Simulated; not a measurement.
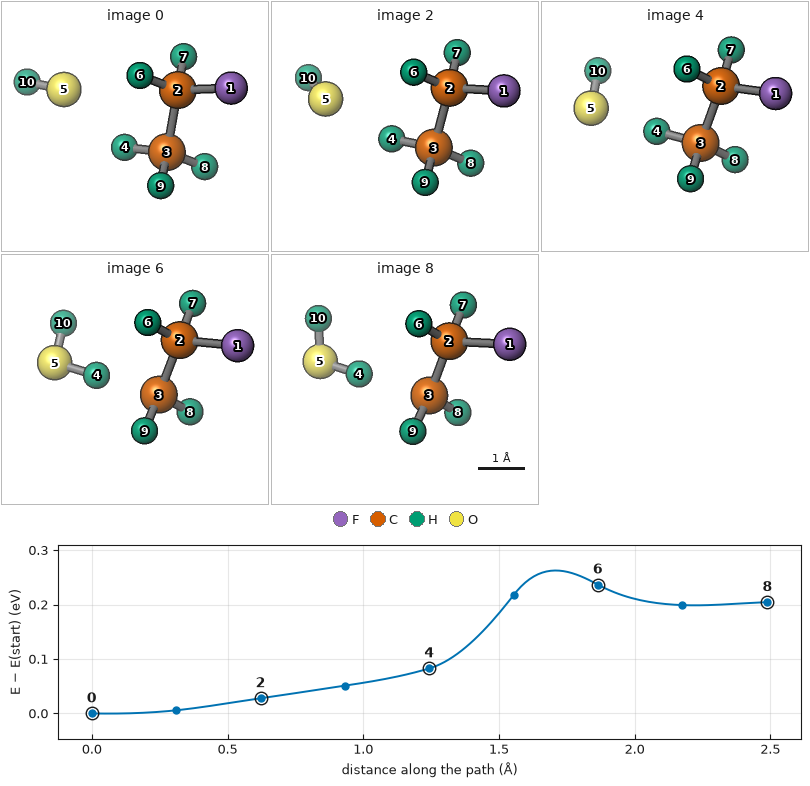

A nudged-elastic-band calculation for C2H6FO (charge −1). Images are numbered from 0 (start) to 8 (end). A ball-and-stick model, seen at a tilt.

Level of theory: RKS CAM-B3LYP-D4/def2-SVPD. Settings: 7 movable images; climbing image.

> Read off the barrier and say what moves.

The highest point, image 6, lies 0.237 eV above the start and 0.032 eV above the end; the end is at +0.204 eV relative to the start. A hydrogen atom shifts from one atom to another. Breaking: C3–H4 (1.11 → 1.62 at the top → 1.84 Å). Forming: H4–O5 (1.92 → 1.09 at the top → 1.03 Å). The band converged in 18 iterations. The largest component of the band force went from 3 to 0.045 eV/Å. No image climbed, so unless symmetry puts the highest image on the saddle point, the true maximum along this path can be higher. The largest force component is 0.19 eV/Å at the start and 0.20 eV/Å at the end; unless such forces sit on atoms held in place, that end is no minimum, and the barrier measured from it can be far off.

The run took 6.4 min on 4 threads of Arm Neoverse N1 (shared host).
